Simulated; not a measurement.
**Run report: HoGa$_{2}$, geometry relaxation (part 1 of 2)**

HoGa$_{2}$ (3 atoms in the cell), computed with DFT PBE+U, scalar-relativistic, plane waves, PAW, Ueff = 6 eV on Ho f.

The run did not end well. It belongs to a series of runs on one base structure; here: volume × 1.020.

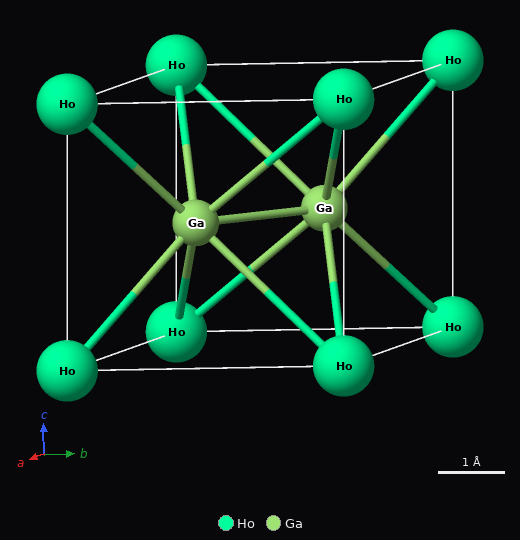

**Figure 1.** The structure as given in the input (ball-and-stick view of the cell of the calculation, seen slightly off an axis).

**The input**
```yaml
crystal:
  lattice:
    - [4.2307134807, -0.0030260664, 0.0007583572]
    - [-2.1179773906, 3.66844445, -0.0015167144]
    - [0.0008211204, -0.0014222223, 4.102987193]
  atoms:
    - { symbol: Ho, position: [0.0, 0.0, 0.0], spin: 4.51 }
    - { symbol: Ga, position: [0.3336670763, 0.6668335382, 0.5] }
    - { symbol: Ga, position: [0.6663329237, 0.3331664618, 0.5] }
basis:
  ecutwfc: 420
  ecutrho_ratio: 4
kpoints:
  mp_grid: { grid: [8, 8, 6] }
hamiltonian:
  xc: pbe
  hubbard:
    sites:
      - { species: Ho, l: f, u_eff: 6.0, starting_ns: start.occupation_matrices }
    ns_hold: { iters: 6 }
scf:
  occupations: { method: gaussian, width: 0.05 }
  lower_state_search: "off"
output:
  forces: true
  stress: true
  eigenvalues: true
  populations: true
magnetization:
  spin_polarized: true
relax:
  f_tol: 0.01
  max_steps: 40
  cell: { stress_tol: 0.1, fix: [volume] }
```

Launch command:
```bash
dft run input.yaml --threads 2 --pin off --max-ram 2662MiB --backend cpu --events-out ev --progress --plain --runs-dir out
```

**Output**
```
Ho: projections on atomic orbitals take those of the free atom [Kr 4d10] 4f11 5s2 5p6 5d0 6s2, of charge +0.00 (hamiltonian.pseudopotentials.projection_atoms); the dataset's partial waves leave at most 4.5e-4 of an orbital's norm unspanned inside its sphere
Ga: projections on atomic orbitals take those of the free atom [Ar] 3d10 4s2 4p1, of charge +0.00 (hamiltonian.pseudopotentials.projection_atoms); the dataset's partial waves leave at most 1.1e-6 of an orbital's norm unspanned inside its sphere
hamiltonian.hubbard.sites[].starting_ns: atoms 0 take their starting occupation matrices from start.occupation_matrices, whose run converged (SHA-256 )
Engine: dft, x86_64-unknown-linux-gnu
Pseudopotentials: kind: paw
Pseudopotential: Ho, paw, valence charge 21, recommended cutoff 420 eV (normal), Ho.paw
Pseudopotential: Ga, paw, valence charge 13, recommended cutoff 420 eV (normal), Ga.paw
Functional definition: PBE
  parameter kappa = 0.804
  parameter beta = 0.06672455060314922
  exchange = pbe_x(kappa = kappa, mu = beta*pi^2/3)
  correlation = pbe_c(beta = beta)
Crystal: 3 atoms, lattice volume = 63.653 Å³
Basis set: ecut = 420 eV, 1207 PW (Γ), exchange–correlation on 60×60×60 points (8 copies of the dense FFT grid, shifted against one another)
Bands: 31, of which v1, the nominal top of the filled ones, is band 24 counted from 1 (23 counted from 0)
Symmetry: 4 space group operations
Space group: C2/m (ITA 12), of the structure as read, at distance tolerance 4.0e-5 Å
Magnetic group: BNS 12.58 (UNI 65), of the structure as read, at distance tolerance 4.0e-5 Å
k-points: 114 of 384
Non-local potential: Ho, projectors of the file, l = 0: 3, l = 1: 2, l = 2: 2, l = 3: 3
Non-local potential: Ga, projectors of the file, l = 0: 2, l = 1: 2, l = 2: 3, l = 3: 1
PAW form: soft (Blöchl's): semilocal exchange-correlation on the pseudo side does not see the compensation charge
PAW one-centre angular grid: Ho, 590 points (default); XC on 64 Gauss nodes
PAW one-centre angular grid: Ga, 590 points (default); XC on 64 Gauss nodes
Initial density: superposition of atomic densities (chi_scale 0.1, normalization cell, long waves kept (reshape's long-wave potential 0.00 eV rms))
Starting moments: Σ|m| = 4.51 μB on 1 of 3 sites
Initial wavefunctions: pseudopotential atomic-orbital guess
Functional: x = pbe(κ = 0.804, μ = 0.2195149727645171), c = pbe(β = 0.06672455060314922)
SCF iter   1: F=—  HF=-18885.638074 eV  |F-HF|=—  |Δ(HF+E_count)|=         —  Δρ=1.22e-1 (↑5.80e-2 ↓1.22e-1)  dr2=3.08e0  dr2_m=4.32e0  M=4.325 μB ∫|m|=4.402 μB  β_m=1.00  ethr=3.10e-3  ⟨swp⟩=5.3  Hψ=27266  notcnv=0
preconditioner: auto → Kerker (q_TF=auto, 2.594 Å⁻¹)  [metal: Δε(μ)=0.018 eV  Ē_g=13.794 eV  σ=0.050 eV  W_gap=0.20  n_scr=20 (ndim 8)  ℏωp=31.2 eV  f_vac=0.000  D(μ)=1.05/eV (n_scr^D=8)]
spin=Collinear: Kerker preconditioning applied to the charge; magnetization (m = ρ↑ − ρ↓) channel mixes plain (no charge-response kernel on spin).
SCF iter   2: F=—  HF=-18884.731153 eV  |F-HF|=—  |Δ(HF+E_count)|=   9.07e-1  Δρ=2.99e-2 (↑1.89e-2 ↓2.99e-2)  dr2=1.04e0  dr2_m=3.91e-2  M=4.225 μB ∫|m|=4.291 μB  β_m=0.30  ethr=3.10e-3  ⟨swp⟩=3.0  Hψ=16293  notcnv=0  defer=540
SCF iter   3: F=—  HF=-18885.617928 eV  |F-HF|=—  |Δ(HF+E_count)|=   8.87e-1  Δρ=1.30e-2 (↑8.05e-3 ↓1.30e-2)  dr2=1.73e-1  dr2_m=2.17e-2  M=4.221 μB ∫|m|=4.277 μB  β_m=0.30  ethr=2.22e-3  ⟨swp⟩=2.6  Hψ=15714  notcnv=0  defer=578
SCF iter   4: F=—  HF=-18886.005504 eV  |F-HF|=—  |Δ(HF+E_count)|=   3.88e-1  Δρ=8.00e-3 (↑8.00e-3 ↓5.51e-3)  dr2=2.08e-2  dr2_m=1.82e-2  M=4.221 μB ∫|m|=4.275 μB  β_m=1.00  ethr=3.69e-4  ⟨swp⟩=3.2  Hψ=15773  notcnv=0  defer=576
SCF iter   5: F=—  HF=-18886.195050 eV  |F-HF|=—  |Δ(HF+E_count)|=   1.90e-1  Δρ=4.00e-3 (↑4.00e-3 ↓3.23e-3)  dr2=1.40e-2  dr2_m=1.73e-4  M=4.209 μB ∫|m|=4.255 μB  β_m=0.30  ethr=4.43e-5  ⟨swp⟩=2.7  Hψ=13757  notcnv=0  defer=576
SCF iter   6: F=—  HF=-18886.315876 eV  |F-HF|=—  |Δ(HF+E_count)|=   1.21e-1  Δρ=2.08e-3 (↑2.08e-3 ↓1.95e-3)  dr2=4.65e-3  dr2_m=4.78e-5  M=4.208 μB ∫|m|=4.252 μB  β_m=0.30  ethr=2.97e-5  ⟨swp⟩=2.5  Hψ=12268  notcnv=0  defer=579
SCF iter   7: F=—  HF=-18886.372793 eV  |F-HF|=—  |Δ(HF+E_count)|=   5.69e-2  Δρ=6.07e-4 (↑5.61e-4 ↓6.07e-4)  dr2=4.04e-4  dr2_m=5.45e-5  M=4.207 μB ∫|m|=4.250 μB  β_m=0.30  ethr=9.89e-6  ⟨swp⟩=2.5  Hψ=11389  notcnv=0  defer=579
Mixer restart at iter 7: flushing history
SCF iter   8: F=—  HF=-18886.403759 eV  |F-HF|=—  |Δ(HF+E_count)|=         —  Δρ=3.95e-4 (↑3.95e-4 ↓3.30e-4)  dr2=8.10e-5  dr2_m=4.44e-5  M=4.207 μB ∫|m|=4.249 μB  β_m=0.30  ethr=8.59e-7  ⟨swp⟩=2.1  Hψ=12187  notcnv=0  defer=579
Mixer restart at iter 8: flushing history
spin-set hold released at iteration 8 (site moments contracting): the magnetisation degrees of freedom join the quasi-Newton model from the next iteration; the mixer history was flushed
SCF iter   9: F=—  HF=-18886.419036 eV  |F-HF|=—  |Δ(HF+E_count)|=   1.53e-2  Δρ=3.81e-4 (↑3.81e-4 ↓2.74e-4)  dr2=6.47e-5  dr2_m=3.65e-5  M=4.207 μB ∫|m|=4.248 μB  β_m=0.65  ethr=1.72e-7  ⟨swp⟩=2.3  Hψ=12481  notcnv=0  defer=579
SCF iter  10: F=—  HF=-18886.434597 eV  |F-HF|=—  |Δ(HF+E_count)|=   1.56e-2  Δρ=2.82e-4 (↑2.82e-4 ↓1.72e-4)  dr2=1.04e-4  dr2_m=3.04e-6  M=4.206 μB ∫|m|=4.246 μB  β_m=0.74  ethr=1.38e-7  ⟨swp⟩=3.0  Hψ=15343  notcnv=0  defer=579
SCF iter  11: F=—  HF=-18886.434590 eV  |F-HF|=—  |Δ(HF+E_count)|=   7.90e-6  Δρ=7.91e-5 (↑7.86e-5 ↓7.91e-5)  dr2=1.14e-5  dr2_m=1.60e-7  M=4.206 μB ∫|m|=4.245 μB  β_m=0.68  ethr=1.38e-7  ⟨swp⟩=2.0  Hψ=12416  notcnv=0  defer=579
SCF iter  12: F=—  HF=-18886.434564 eV  |F-HF|=—  |Δ(HF+E_count)|=   2.53e-5  Δρ=5.08e-5 (↑4.87e-5 ↓5.08e-5)  dr2=6.94e-6  dr2_m=1.18e-8  M=4.205 μB ∫|m|=4.245 μB  β_m=0.64  ethr=2.43e-8  ⟨swp⟩=2.8  Hψ=12504  notcnv=0  defer=579
SCF iter  13: F=—  HF=-18886.434562 eV  |F-HF|=—  |Δ(HF+E_count)|=   2.06e-6  Δρ=1.89e-5 (↑1.67e-5 ↓1.89e-5)  dr2=9.00e-7  dr2_m=4.74e-9  M=4.205 μB ∫|m|=4.245 μB  β_m=0.69  ethr=1.48e-8  ⟨swp⟩=2.0  Hψ=11817  notcnv=0  defer=579
SCF iter  14: F=—  HF=-18886.434562 eV  |F-HF|=—  |Δ(HF+E_count)|=   1.04e-7  Δρ=9.04e-6 (↑7.70e-6 ↓9.04e-6)  dr2=3.51e-7  dr2_m=2.30e-9  M=4.205 μB ∫|m|=4.245 μB  β_m=0.73  ethr=1.91e-9  ⟨swp⟩=2.0  Hψ=11798  notcnv=0  defer=579
iter 15 did not close the SCF: its close was put off until two iterations running show no level that it waits for move by more than its bar (scf_convergence_deferred on its scf_iter line)
SCF iter  15: F=-18886.434562 eV  HF=-18886.434562 eV  |F-HF|=4.96e-8  |Δ(HF+E_count)|=   6.24e-9  Δρ=6.21e-6 (↑4.03e-6 ↓6.21e-6)  dr2=8.27e-8  dr2_m=1.08e-9  M=4.205 μB ∫|m|=4.245 μB  β_m=0.87  ethr=2.13e-10  ⟨swp⟩=9.4  Hψ=39794  notcnv=0
iter 16 did not close the SCF: its close was put off until two iterations running show no level that it waits for move by more than its bar (scf_convergence_deferred on its scf_iter line)
SCF iter  16: F=-18886.434562 eV  HF=-18886.434562 eV  |F-HF|=2.86e-9  |Δ(HF+E_count)|=   1.75e-8  Δρ=1.28e-6 (↑1.09e-6 ↓1.28e-6)  dr2=8.35e-9  dr2_m=3.19e-11  M=4.205 μB ∫|m|=4.245 μB  β_m=0.93  ethr=1.76e-10  ⟨swp⟩=2.2  Hψ=24877  notcnv=0
SCF iter  17: F=-18886.434562 eV  HF=-18886.434562 eV  |F-HF|=3.42e-10  |Δ(HF+E_count)|=   1.03e-9  Δρ=3.21e-7 (↑1.70e-7 ↓3.21e-7)  dr2=1.57e-10  dr2_m=1.23e-11  M=4.205 μB ∫|m|=4.245 μB  ethr=1.78e-11  ⟨swp⟩=2.0  Hψ=20880  notcnv=0
SCF 1 converged in 17 iterations: F = -18886.434562 eV  dr2 = 1.57e-10
  greatest PAW one-centre occupation: 0.994 electrons in one spin orbital (limit 2), on the Ho atom at site 0 (counted from 0), in its partial waves of l = 0
relax step   1: F+E_penalty+E_count = -18886.43456230 eV  Δ(F+E_penalty+E_count) = +0.000e0 eV  max|allowed force component| = 6.778e-4 eV/Å  Δτ_max = 0.0000 Å  P = -1.373 GPa  Ω = 63.653 Å³  fix = [volume]  reactions: volume -1.373 GPa  (17 SCF iters, dr2 threshold 1.00e-7 eV, accepted)
Initial density: handed on by an earlier stage of this run
Starting moments: Σ|m| = 4.51 μB on 1 of 3 sites; this step starts from the density that it was given
Initial wavefunctions: those handed on with the density
iter 1 solved again at ethr=2.31e-7 eV; its pass at ethr=3.10e-3 eV (dr2=1.09e-4 eV) is discarded
SCF iter   1: F=—  HF=-18886.435088 eV  |F-HF|=—  |Δ(HF+E_count)|=         —  Δρ=4.99e-4 (↑2.87e-4 ↓4.99e-4)  dr2=1.07e-4  dr2_m=7.24e-5  M=4.203 μB ∫|m|=4.243 μB  β_m=0.30  ethr=2.31e-7  ⟨swp⟩=3.0  Hψ=39674  notcnv=0
preconditioner: auto → Kerker (q_TF=auto, 2.594 Å⁻¹)  [metal: Δε(μ)=0.004 eV  Ē_g=14.855 eV  σ=0.050 eV  W_gap=0.05  n_scr=20 (ndim 8)  ℏωp=31.2 eV  f_vac=0.000  D(μ)=1.45/eV (n_scr^D=8)]
spin=Collinear: Kerker preconditioning applied to the charge; magnetization (m = ρ↑ − ρ↓) channel mixes plain (no charge-response kernel on spin).
SCF iter   2: F=—  HF=-18886.435104 eV  |F-HF|=—  |Δ(HF+E_count)|=   1.66e-5  Δρ=3.60e-4 (↑2.13e-4 ↓3.60e-4)  dr2=6.63e-5  dr2_m=3.75e-5  M=4.203 μB ∫|m|=4.243 μB  β_m=0.65  ethr=2.27e-7  ⟨swp⟩=1.0  Hψ=7068  notcnv=0
SCF iter   3: F=—  HF=-18886.435120 eV  |F-HF|=—  |Δ(HF+E_count)|=   1.53e-5  Δρ=2.80e-5 (↑2.80e-5 ↓2.70e-5)  dr2=2.82e-6  dr2_m=2.25e-8  M=4.202 μB ∫|m|=4.242 μB  β_m=0.58  ethr=1.41e-7  ⟨swp⟩=2.0  Hψ=12418  notcnv=0
SCF iter   4: F=—  HF=-18886.435118 eV  |F-HF|=—  |Δ(HF+E_count)|=   1.08e-6  Δρ=1.99e-5 (↑1.50e-5 ↓1.99e-5)  dr2=6.79e-7  dr2_m=4.75e-8  M=4.202 μB ∫|m|=4.242 μB  β_m=0.73  ethr=5.99e-9  ⟨swp⟩=2.0  Hψ=12415  notcnv=0
SCF iter   5: F=—  HF=-18886.435118 eV  |F-HF|=—  |Δ(HF+E_count)|=   1.86e-8  Δρ=5.98e-6 (↑5.56e-6 ↓5.98e-6)  dr2=8.68e-8  dr2_m=7.15e-9  M=4.202 μB ∫|m|=4.242 μB  β_m=0.82  ethr=1.44e-9  ⟨swp⟩=2.0  Hψ=12234  notcnv=0
SCF iter   6: F=—  HF=-18886.435118 eV  |F-HF|=—  |Δ(HF+E_count)|=   5.28e-9  Δρ=2.39e-6 (↑2.36e-6 ↓2.39e-6)  dr2=1.71e-8  dr2_m=2.63e-10  M=4.202 μB ∫|m|=4.242 μB  β_m=0.72  ethr=1.85e-10  ⟨swp⟩=2.0  Hψ=12413  notcnv=0
SCF iter   7: F=—  HF=-18886.435118 eV  |F-HF|=—  |Δ(HF+E_count)|=   1.16e-8  Δρ=1.33e-6 (↑1.24e-6 ↓1.33e-6)  dr2=3.17e-9  dr2_m=1.06e-10  M=4.202 μB ∫|m|=4.242 μB  β_m=0.72  ethr=3.63e-11  ⟨swp⟩=3.2  Hψ=24696  notcnv=0
Mixer restart at iter 7: flushing history
SCF iter   8: F=—  HF=-18886.435118 eV  |F-HF|=—  |Δ(HF+E_count)|=         —  Δρ=1.32e-6 (↑1.22e-6 ↓1.32e-6)  dr2=2.99e-9  dr2_m=7.73e-11  M=4.202 μB ∫|m|=4.242 μB  β_m=0.72  ethr=6.75e-12  ⟨swp⟩=1.0  Hψ=7068  notcnv=0
SCF iter   9: F=-18886.435119 eV  HF=-18886.435119 eV  |F-HF|=3.74e-8  |Δ(HF+E_count)|=   2.70e-7  Δρ=1.59e-6 (↑5.28e-7 ↓1.59e-6)  dr2=2.52e-9  dr2_m=2.62e-10  M=4.202 μB ∫|m|=4.242 μB  ethr=6.36e-12  ⟨swp⟩=3.5  Hψ=18202  notcnv=0
SCF 2 converged in 9 iterations: F = -18886.435119 eV  dr2 = 2.52e-9
relax step   2: F+E_penalty+E_count = -18886.43511878 eV  Δ(F+E_penalty+E_count) = -5.565e-4 eV  max|allowed force component| = 1.874e-3 eV/Å  Δτ_max = 0.0001 Å  P = -1.257 GPa  Ω = 63.653 Å³  energy of the carried Pulay correction = -1.544e-6 eV  fix = [volume]  reactions: volume -1.257 GPa  (9 SCF iters, dr2 threshold 3.00e-7 eV, accepted)
Initial wavefunctions: pseudopotential atomic-orbital guess (no wavefunctions were taken with the density)
iter 1 solved again at ethr=8.49e-8 eV; its pass at ethr=3.10e-3 eV (dr2=3.99e-5 eV) is discarded
```

Run time: the PBE+U fixed-volume relaxation behind this (3 atoms in its input) was stopped at its time limit after 3.8 min of wall time on 2 threads of Intel Xeon Platinum 8175M (Skylake/Cascade Lake), with a peak memory of 1.4 GiB. The host was shared with other jobs. The program was a development build.
